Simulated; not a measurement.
# TiCl4 in a box, Cl2 in a box: relaxing the atoms and single point, part 2 of 2

The task, for TiCl4 in a box, Cl2 in a box: 4 runs in a chain (relaxing the atoms and single point).

unnamed code; DFT PBE+D3(BJ), scalar-relativistic, plane waves, PAW, and further levels as typed in the inputs. The steps go on from the part before.

**5. Single point: HSE06+D3(BJ)**

It takes the final geometry of step 4.

input.yaml reads:

```yaml
crystal:
  lattice:
    - [12.0, 0.0, 0.0]
    - [0.0, 12.0, 0.0]
    - [0.0, 0.0, 12.0]
  atoms:
    - { symbol: Cl, position: [0.5, 0.5, 0.416507508] }
    - { symbol: Cl, position: [0.5, 0.5, 0.583492492] }
scf:
  occupations: { method: gaussian, width: 0.03 }
output:
  forces: true
  stress: false
  eigenvalues: true
  write_density: true
  write_potential: true
  elf: true
  volumetric_format: npy
hamiltonian:
  xc: hse06
  dispersion: d3bj
kpoints:
  mp_grid: { grid: [1, 1, 1] }
```

Run with:

```bash
dft run input.yaml --threads 8 --pin off --max-ram 24576MiB --backend cpu --events-out ev --progress --plain --runs-dir out
```

The log of the run:

```text
Warning: RAYON_NUM_THREADS=8 ignored (pool sized by the plan → 8); use --threads N
Engine: dft, x86_64-unknown-linux-gnu
Pseudopotentials: kind: paw
Pseudopotential: Cl, paw, valence charge 7, recommended cutoff 420 eV (normal), Cl.paw
Functional definition: HSE06
  parameter a = 0.25
  parameter omega = 0.11/bohr
  exchange = pbe_x - a*pbe_x_sr(omega) + a*exact_x_sr(omega)
  correlation = pbe_c
Crystal: 2 atoms, lattice volume = 1728.000 Å³
Basis set: ecut = 420 eV, 33833 PW (Γ), exchange–correlation on 162×162×162 points (8 copies of the dense FFT grid, shifted against one another)
Bands: 11, of which v1, the nominal top of the filled ones, is band 7 counted from 1 (6 counted from 0)
Symmetry: 16 space group operations
Space group: P4/mmm (ITA 123), of the structure as read, at distance tolerance 1.2e-4 Å
k-points: 1
Non-local potential: Cl, projectors of the file, l = 0: 2, l = 1: 2, l = 2: 2
PAW form: soft (Blöchl's): semilocal exchange-correlation on the pseudo side does not see the compensation charge
PAW frozen core: Cl, regenerated for the run's functional, and the local potential with it (the file was generated under x = pbe(κ = 0.804, μ = 0.2195149727645171), c = pbe(β = 0.06672455060314922))
PAW one-centre angular grid: Cl, 110 points (default); XC on 64 Gauss nodes
Initial density: superposition of atomic densities (neutral atoms: chi_scale 0, normalization atom), corrected by the library's trained network
Initial wavefunctions: pseudopotential atomic-orbital guess
Functional: x = pbe(κ = 0.804, μ = 0.2195149727645171), c = pbe(β = 0.06672455060314922), warm-up for x = pbe(κ = 0.804, μ = 0.2195149727645171) + 0.25 (exact − pbe) at short range (hse, ω = 0.20786987370883472 Å⁻¹), c = pbe(β = 0.06672455060314922); HSE06 as pw.x's `hse` composes it (authors' and Libxc's form: `xc: wpbeh`)
SCF iter   1: F=—  HF=-2158.908672 eV  |F-HF|=—  |Δ(HF+E_count)|=         —  Δρ=2.44e-4  dr2=3.77e-4  ethr=1.77e-3  ⟨swp⟩=20.0  Hψ=81  notcnv=0
preconditioner: auto → none  [insulator: Δε(μ)=2.951 eV  Ē_g=8.305 eV  σ=0.030 eV  W_gap=1.00  n_scr=56 (ndim 8)  ℏωp=2.8 eV  f_vac=0.918  D(μ)=0.00/eV (n_scr^D=0)]
SCF iter   2: F=—  HF=-2158.909103 eV  |F-HF|=—  |Δ(HF+E_count)|=   4.31e-4  Δρ=1.14e-4  dr2=4.83e-5  ethr=2.70e-6  ⟨swp⟩=4.0  Hψ=33  notcnv=0  defer=2
iter 3 solved again at ethr=2.84e-8 eV; its pass at ethr=3.45e-7 eV (dr2=3.98e-6 eV) is discarded
SCF iter   3: F=-2158.909280 eV  HF=-2158.909265 eV  |F-HF|=1.49e-5  |Δ(HF+E_count)|=   1.61e-4  Δρ=3.34e-5  dr2=4.08e-6  ethr=2.84e-8  ⟨swp⟩=2.0  Hψ=56  notcnv=0
SCF 1 stopped early in 3 iterations: F = -2158.909280 eV  dr2 = 4.08e-6
Initial density: handed on by an earlier stage of this run
Initial wavefunctions: those handed on with the density
Functional: x = pbe(κ = 0.804, μ = 0.2195149727645171) + 0.25 (exact − pbe) at short range (hse, ω = 0.20786987370883472 Å⁻¹), c = pbe(β = 0.06672455060314922); HSE06 as pw.x's `hse` composes it (authors' and Libxc's form: `xc: wpbeh`)
Exchange kernel: α = 0.2500, screened, ω = 0.2079 Å⁻¹, Wigner–Seitz truncation, v(0) = 979.2737 eV·Å³, q-mesh 1×1×1, nearest image of the exchange supercell L = 12.00 Å, pair-density grid 54×54×54, without the augmentation charges, whose exchange is taken in its separable form (sized by the pseudopotential files, 81×81×81 at the most)
Frozen-core exchange: fock
SCF iter   1: F=—  HF=-2160.137459 eV  |F-HF|=—  |Δ(HF+E_count)|=         —  Δρ=7.13e-4  dr2=4.52e-3  ethr=2.91e-7  ⟨swp⟩=20.0  Hψ=86  notcnv=1
preconditioner: auto → none  [insulator: Δε(μ)=4.659 eV  Ē_g=9.653 eV  σ=0.030 eV  W_gap=1.00  n_scr=56 (ndim 8)  ℏωp=2.8 eV  f_vac=0.919  D(μ)=0.00/eV (n_scr^D=0)]
SCF iter   2: F=—  HF=-2160.135919 eV  |F-HF|=—  |Δ(HF+E_count)|=   1.54e-3  Δρ=3.01e-4  dr2=8.89e-4  ethr=2.91e-7  ⟨swp⟩=4.0  Hψ=29  notcnv=0
SCF iter   3: F=—  HF=-2160.138011 eV  |F-HF|=—  |Δ(HF+E_count)|=   2.09e-3  Δρ=9.94e-5  dr2=9.99e-5  ethr=2.91e-7  ⟨swp⟩=5.0  Hψ=40  notcnv=0  defer=2
SCF iter   4: F=—  HF=-2160.137976 eV  |F-HF|=—  |Δ(HF+E_count)|=   3.50e-5  Δρ=1.58e-5  dr2=6.31e-6  ethr=2.91e-7  ⟨swp⟩=4.0  Hψ=29  notcnv=0
SCF iter   5: F=—  HF=-2160.137997 eV  |F-HF|=—  |Δ(HF+E_count)|=   2.13e-5  Δρ=1.31e-5  dr2=1.55e-6  ethr=3.41e-8  ⟨swp⟩=4.0  Hψ=32  notcnv=0  defer=2
SCF iter   6: F=-2160.137997 eV  HF=-2160.137996 eV  |F-HF|=3.13e-7  |Δ(HF+E_count)|=   5.21e-7  Δρ=2.65e-6  dr2=1.16e-7  ethr=1.08e-8  ⟨swp⟩=4.0  Hψ=28  notcnv=0  defer=2
SCF 2 stopped early in 6 iterations: F = -2160.137997 eV  dr2 = 1.16e-7
  Residual-converged pass: ⟨swp⟩=4.0  Hψ=27  notcnv=0  max |occ|·‖R‖ = 4.7e-6 eV (tolerance 6.7e-6 eV)  dr2=1.09e-7  dr2_onsite=2.71e-9  max |Δocc| = 0.0e0
hybrid outer 1: dexx = +2.722e-3 eV, tail = 2.05e-6 eV
Exchange kernel: α = 0.2500, screened, ω = 0.2079 Å⁻¹, Wigner–Seitz truncation, v(0) = 979.2737 eV·Å³, q-mesh 1×1×1, nearest image of the exchange supercell L = 12.00 Å, pair-density grid 54×54×54, without the augmentation charges, whose exchange is taken in its separable form (sized by the pseudopotential files, 81×81×81 at the most)
Frozen-core exchange: fock
SCF iter   1: F=—  HF=-2160.137997 eV  |F-HF|=—  |Δ(HF+E_count)|=         —  Δρ=2.89e-6  dr2=1.10e-7  ethr=7.33e-8  ⟨swp⟩=20.0  Hψ=56  notcnv=1
preconditioner: auto → none  [insulator: Δε(μ)=4.660 eV  Ē_g=9.659 eV  σ=0.030 eV  W_gap=1.00  n_scr=56 (ndim 8)  ℏωp=2.8 eV  f_vac=0.921  D(μ)=0.00/eV (n_scr^D=0)]
SCF iter   2: F=—  HF=-2160.137996 eV  |F-HF|=—  |Δ(HF+E_count)|=   3.09e-8  Δρ=1.44e-6  dr2=2.21e-8  ethr=6.65e-10  ⟨swp⟩=4.0  Hψ=25  notcnv=0  defer=1
SCF iter   3: F=—  HF=-2160.137996 eV  |F-HF|=—  |Δ(HF+E_count)|=   9.81e-9  Δρ=7.25e-7  dr2=1.32e-8  ethr=1.47e-10  ⟨swp⟩=4.0  Hψ=32  notcnv=0  defer=2
SCF iter   4: F=-2160.137996 eV  HF=-2160.137996 eV  |F-HF|=1.35e-10  |Δ(HF+E_count)|=   4.85e-9  Δρ=8.29e-8  dr2=2.28e-10  ethr=9.19e-11  ⟨swp⟩=4.0  Hψ=28  notcnv=0  defer=1
SCF 3 converged in 4 iterations: F = -2160.137996 eV  dr2 = 2.28e-10
  Residual-converged pass: ⟨swp⟩=3.0  Hψ=25  notcnv=0  max |occ|·‖R‖ = 2.1e-7 eV (tolerance 4.4e-7 eV)  dr2=2.31e-10  dr2_onsite=2.16e-12  max |Δocc| = 0.0e0
hybrid outer 2: dexx = +2.136e-8 eV, tail = 8.22e-10 eV, Δε = 8.13e-4 eV (about 1.79e-5 eV left of the loop's levels), ΔF = 7.97e-3 eV/Å (tail 7.39e-4)
hybrid SCF converged: 2 outer / 10 inner (+3 warm-up), last move |dexx| = 2.14e-8 eV, tail = 8.22e-10 eV
Stability not checked: this state was not tested for a lower state beside it, because the functional holds exact exchange (a hybrid, or Hartree-Fock), whose exchange loop this test does not read (fock_operator; see scf.lower_state_search)
Free energy (F): -2160.137996 eV
Frozen-core exchange: fock
Harris-Foulkes:  -2160.137996 eV  (|F-HF|=1.35e-10)
Internal energy: -2160.137996 eV  (E = F + TS)
E sigma→0 (E₀):  -2160.137996 eV
Fermi energy:    -5.758046 eV
--- Per-component energies (eV) ---
  E_band       = -194.278245
  E_kinetic    = 318.580218
  E_local      = -1736.692979  (includes V_loc(G=0)·N_el)
  E_nonlocal   = 56.954987
  E_hartree    = 710.225355
  E_xc         = -170.044032
  E_vxc        = -191.934103  (∫ρ·V_xc dr)
  E_exx        = -29.958391  (= α·E_x^exact, valence–valence)
  E_paw        = -1330.997965  (= ΣΔE_a)
  E_vpaw       = -1.720555  (= ΣTr[D̂ρ^β])
  E_aug_tail   = 0.000183  (compensation charges beyond the density's cutoff)
  E_ewald      = 22.037619
  E_disp       = -0.020692  (pairwise vdW)
  E_core_change = -0.222300  (= ΣΔE_core)
  E_smearing   = -0.000000  (= −TS)
  E_closure    = 0.000000  (closes the sum)
  Σ components = -2160.137996   (vs F -2160.137996, Δ=0.00e0)
--- Forces (eV/Å), atoms counted from 1 ---
  atom   1  Cl     0.00000000     0.00000000     0.50164689
  atom   2  Cl     0.00000000     0.00000000    -0.50164689
  max |Σ_I F_I| component: 1.11e-16 eV/Å
--- Band table (eV) ---
  k-point 0: bands = ["-25.5157", "-21.0363", "-12.6166", "-10.8972", "-10.8972", "-8.0880", "-8.0880", "-3.4282", "-0.1755", "0.8418", "0.9260"]
```

Run time: 4.8 s. Hardware: 8 threads of Intel Xeon Platinum 8488C (Sapphire Rapids), shared host; peak memory 1.4 GiB.

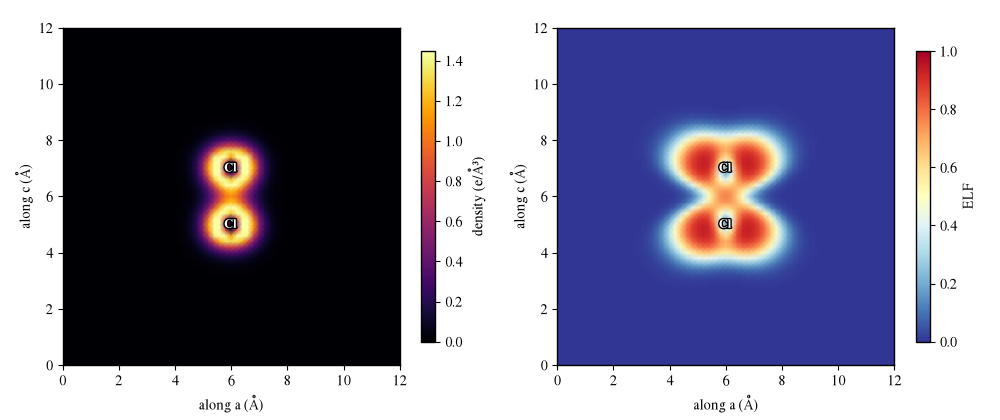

Density (left) and ELF (right) in a lattice plane of the grid's cell (edges 12.00 and 12.00 Å, at 0.500 of the third edge), which holds Cl. Only atoms in the plane are labelled; the density scale stops at 1.45 e/Å³. Both are smooth fields of the valence electrons: close to the nuclei they are not physical.

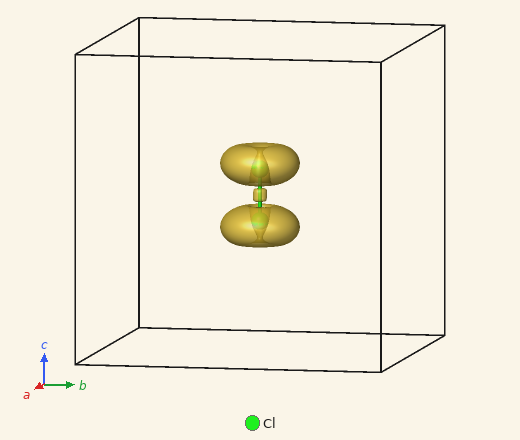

Surface of ELF = 0.71, drawn in one cell.

Maxima of ELF outside the ion cores: 0.93 beside Cl, off the lines to its neighbours, 0.8 Å from Cl; 0.77 on the Cl–Cl line, 1.0 Å from Cl.

**6. Summary of results**

This closing draws on all 2 parts.

| step | system | level | energy (eV) | gap on the mesh (eV) | time |
| --- | --- | --- | --- | --- | --- |
| 2 | TiCl4 in a box | PBE+D3(BJ) | -6825.916 | 3.66 | 4.7 s |
| 3 | TiCl4 in a box | HSE06+D3(BJ) | -6828.129 | 5.06 | 10 s |
| 4 | Cl2 in a box | PBE+D3(BJ) | -2158.917 | 2.95 | 3.1 s |
| 5 | Cl2 in a box | HSE06+D3(BJ) | -2160.138 | 4.66 | 4.8 s |

Totals of different systems or levels have different zeros; only balanced differences at one level mean anything.

The rows set the runs side by side; convergence of the settings was not tested in this session.
